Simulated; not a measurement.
CH7ClSi3: several calculations on one system

**1. Relaxation**

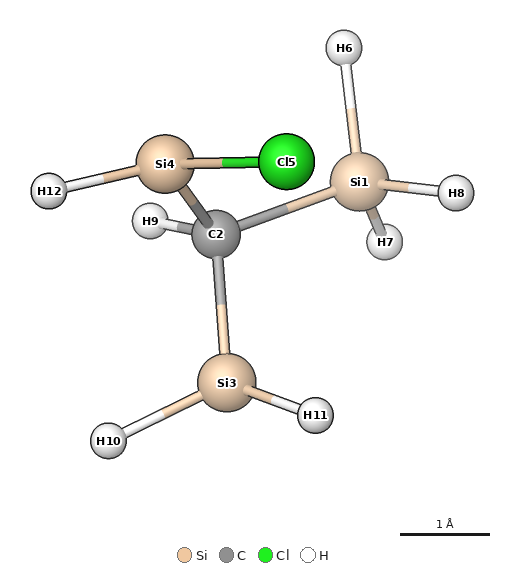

CH7ClSi3, before the relaxation. Style: ball-and-stick. Shown from a free direction.

The run was meant to prepare an end point of a later path (inversion) calculation, from a guessed geometry; whether the relaxed structure still is that end point isn't judged here.

Method: RKS PBE/def2-SVP.

Input
```yaml
crystal:
  periodic: [false, false, false]
  atoms:
    - { symbol: Si, position_ang: [-1.2637, -0.555, 1.0873] }
    - { symbol: C, position_ang: [0.2929, 0.2694, 0.4555] }
    - { symbol: Si, position_ang: [1.3572, -0.9064, -0.2741] }
    - { symbol: Si, position_ang: [0.1132, 1.4811, -0.8079] }
    - { symbol: Cl, position_ang: [-0.9328, 0.8354, -2.5216] }
    - { symbol: H, position_ang: [-2.181, 0.5783, 1.614] }
    - { symbol: H, position_ang: [-0.9621, -1.445, 2.181] }
    - { symbol: H, position_ang: [-1.9831, -1.223, -0.0052] }
    - { symbol: H, position_ang: [0.7431, 0.7427, 1.377] }
    - { symbol: H, position_ang: [2.7672, -0.4033, -0.4821] }
    - { symbol: H, position_ang: [0.8708, -1.685, -1.3957] }
    - { symbol: H, position_ang: [1.2554, 2.2555, -1.1942] }
basis:
  gaussian: { orbitals: def2-SVP }
hamiltonian:
  xc: pbe
relax:
  f_tol: 0.015
  max_steps: 40
output:
  orbitals: {}
```

Launched with:
```bash
dft run input.yaml --threads 2 --pin off --max-ram 3072MiB --backend cpu --events-out ev --progress --plain --runs-dir out
```

What does the optimiser find from here?

Answer. H12 moves most after the best rigid fit: 1.45 Å. Largest moves by element: H 1.45 Å, Cl 0.76 Å, Si 0.70 Å, C 0.21 Å. Some distances before and after: Si3–H12 3.295 → 1.575 Å, Si4–H12 1.433 → 2.079 Å, C2–Si4 1.760 → 1.957 Å, C2–Si3 1.746 → 1.874 Å. New bonds form: Si3–H12 (3.29 → 1.57 Å). Bonds break: Si4–H12 (1.43 → 2.08 Å). Among the angles between lasting bonds that change: C2–Si4–Cl5 115.0° → 98.9°, Si3–C2–Si4 103.1° → 88.3°, Si1–C2–Si3 110.6° → 118.9°. The energy falls by 1.611 eV in 16 geometry steps. The largest force component goes from 3.9 to 0.0082 eV/Å. Cost: 38 s on 2 threads of Intel(R) Xeon(R) Platinum 8488C (Sapphire Rapids) (shared host), peak memory 0.2 GiB.

Step by step:

```json
{"step": "0", "E − E(0), eV": "0.0000", "largest force component, eV/Å": "3.8825"}
{"step": "1", "E − E(0), eV": "-0.5432", "largest force component, eV/Å": "1.8751"}
{"step": "2", "E − E(0), eV": "-0.7249", "largest force component, eV/Å": "0.2809"}
{"step": "3", "E − E(0), eV": "-0.7697", "largest force component, eV/Å": "0.2389"}
{"step": "4", "E − E(0), eV": "-0.8031", "largest force component, eV/Å": "0.2866"}
{"step": "5", "E − E(0), eV": "-0.8409", "largest force component, eV/Å": "0.4111"}
{"step": "6", "E − E(0), eV": "-0.9378", "largest force component, eV/Å": "0.8042"}
{"step": "7", "E − E(0), eV": "-1.2261", "largest force component, eV/Å": "1.1338"}
{"step": "8", "E − E(0), eV": "-1.4954", "largest force component, eV/Å": "0.6535"}
{"step": "9", "E − E(0), eV": "-1.5566", "largest force component, eV/Å": "0.7434"}
{"step": "10", "E − E(0), eV": "-1.5892", "largest force component, eV/Å": "0.2691"}
{"step": "11", "E − E(0), eV": "-1.6030", "largest force component, eV/Å": "0.1144"}
{"step": "12", "E − E(0), eV": "-1.6074", "largest force component, eV/Å": "0.0813"}
{"step": "13", "E − E(0), eV": "-1.6094", "largest force component, eV/Å": "0.0695"}
{"step": "14", "E − E(0), eV": "-1.6109", "largest force component, eV/Å": "0.0475"}
{"step": "15", "E − E(0), eV": "-1.6112", "largest force component, eV/Å": "0.0280"}
{"step": "16", "E − E(0), eV": "-1.6113", "largest force component, eV/Å": "0.0082"}
```

The structure at the end:

```xyz
12

Si   -1.3011   -0.5509    1.0378
C     0.2293    0.4456    0.5394
Si    1.4614   -0.3179   -0.6479
Si    0.0779    1.9629   -0.6865
Cl   -1.4038    1.1634   -2.0229
H    -2.4442    0.3627    1.3924
H    -0.9771   -1.3778    2.2555
H    -1.7338   -1.4775   -0.0611
H     0.7605    0.8073    1.4470
H     2.8453   -0.5438   -0.1147
H     0.9479   -1.4438   -1.4891
H     1.6147    0.9146   -1.6159
```

After the run, drawn alike:

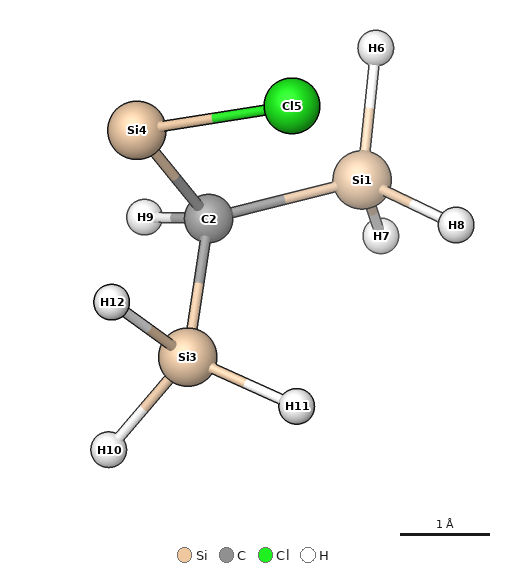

**2. Relaxation**

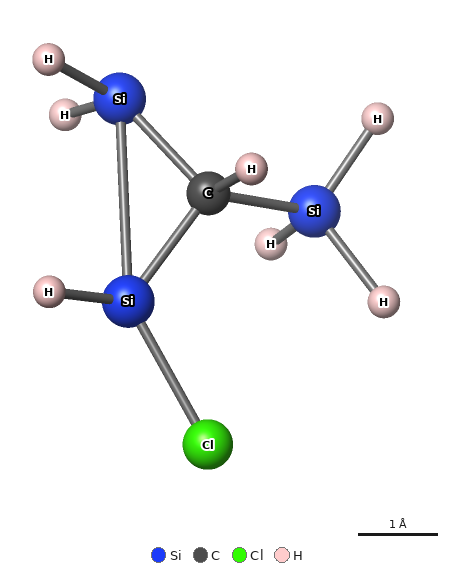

Starting structure of CH7ClSi3. The picture is a ball-and-stick view, seen at a tilt.

The run was meant to prepare an end point of a later path (inversion) calculation, from a guessed geometry; whether the relaxed structure still is that end point isn't judged here.

Computed with RKS PBE/def2-SVP.

Input file:
```yaml
crystal:
  periodic: [false, false, false]
  atoms:
    - { symbol: Si, position_ang: [-1.2637, -0.555, 1.0873] }
    - { symbol: C, position_ang: [0.2929, 0.2694, 0.4555] }
    - { symbol: Si, position_ang: [1.3572, -0.9064, -0.2741] }
    - { symbol: Si, position_ang: [0.1132, 1.4811, -0.8079] }
    - { symbol: Cl, position_ang: [-1.47078, 2.84329, -0.51936] }
    - { symbol: H, position_ang: [-2.181, 0.5783, 1.614] }
    - { symbol: H, position_ang: [-0.9621, -1.445, 2.181] }
    - { symbol: H, position_ang: [-1.9831, -1.223, -0.0052] }
    - { symbol: H, position_ang: [0.7431, 0.7427, 1.377] }
    - { symbol: H, position_ang: [2.7672, -0.4033, -0.4821] }
    - { symbol: H, position_ang: [0.8708, -1.685, -1.3957] }
    - { symbol: H, position_ang: [1.27697, 2.17501, -1.27446] }
basis:
  gaussian: { orbitals: def2-SVP }
hamiltonian:
  xc: pbe
relax:
  f_tol: 0.015
  max_steps: 40
```

Command:
```bash
dft run input.yaml --threads 2 --pin off --max-ram 3072MiB --backend cpu --events-out ev --progress --plain --runs-dir out
```

> Where does the relaxation end?

After 13 accepted moves (15 points after the start) the energy has fallen by 244.7 kJ/mol. The largest force component goes from 4 to 0.013 eV/Å. The line search rejected the trial steps at points 9, 12 of the run, counted from 0. The largest move after the best rigid fit is that of Cl5, 1.43 Å. By element the largest moves are Cl 1.43 Å, H 0.97 Å, Si 0.64 Å, C 0.23 Å. Near-neighbour distances that change, for instance: Si3–Si4 2.745 → 2.266 Å, Si1–Si3 2.974 → 3.283 Å, C2–Si3 1.746 → 1.943 Å, C2–Si4 1.760 → 1.902 Å. Bond angles that change, for instance: Si3–C2–Si4 103.1° → 72.2°, Si3–Si4–Cl5 151.1° → 123.3°, Si3–Si4–H12 96.7° → 124.0°.

Final geometry:

```xyz
12

Si   -1.2830   -0.4614    1.2575
C     0.3251    0.3278    0.6766
Si    1.2892   -0.5183   -0.7822
Si    0.3854    1.5601   -0.7707
Cl   -1.4288    2.0231   -1.6885
H    -2.1289    0.5216    2.0239
H    -0.9854   -1.6328    2.1580
H    -2.0706   -0.9613    0.0770
H     0.9453    0.6339    1.5451
H     2.7569   -0.7549   -0.5748
H     0.5810   -1.6808   -1.4111
H     1.1745    2.8153   -0.5549
```

After the run, drawn alike:

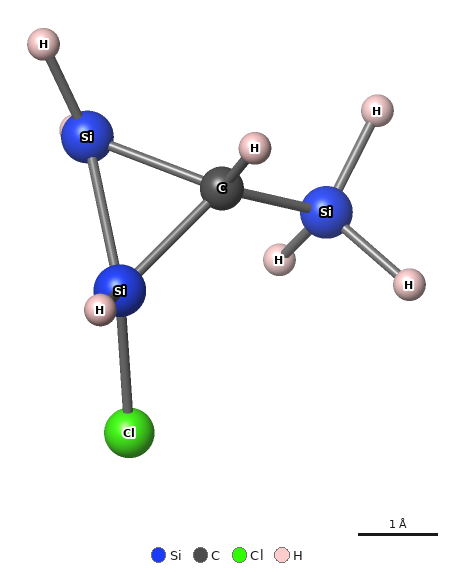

**3. Path**

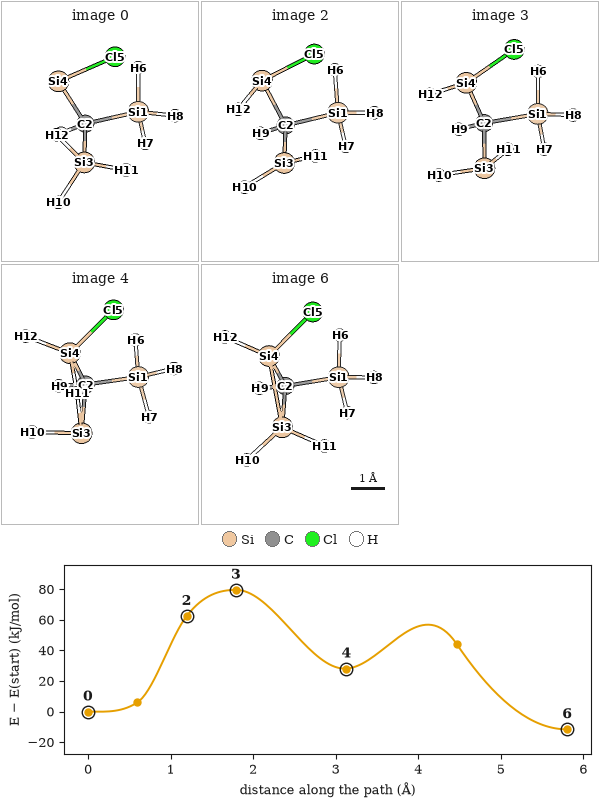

A search for the minimum-energy path of CH7ClSi3 by the nudged elastic band. Images are numbered from 0 (start) to 6 (end). A ball-and-stick model, seen from a free direction.

Method: RKS PBE/def2-SVP. Set-up: 5 movable images; climbing image; force threshold 0.05 eV/Å; iteration limit 60; starting path through a guess of the saddle point.

What happens along the path, and what is the barrier?

The path has more than one stage, and so few images may leave a stage unresolved. Breaking: Si3–H12 (1.57 → 2.99 at the top → 3.34 Å). Forming: Si4–H12 (2.08 → 1.50 at the top → 1.50 Å). The energy climbs by 79.6 kJ/mol to image 3 and then falls by 91.2 kJ/mol, so the end point sits at −11.6 kJ/mol. The profile has 2 maxima (images 3, 5) with a dip at image 4 (+28.1 kJ/mol), so the process runs in steps. The band converged in 27 iterations. The largest component of the band force went from 3.6 to 0.016 eV/Å. The climbing image converged on the top of the path. Its vibrational analysis gives one imaginary mode (277i cm⁻¹), as a transition state must have.
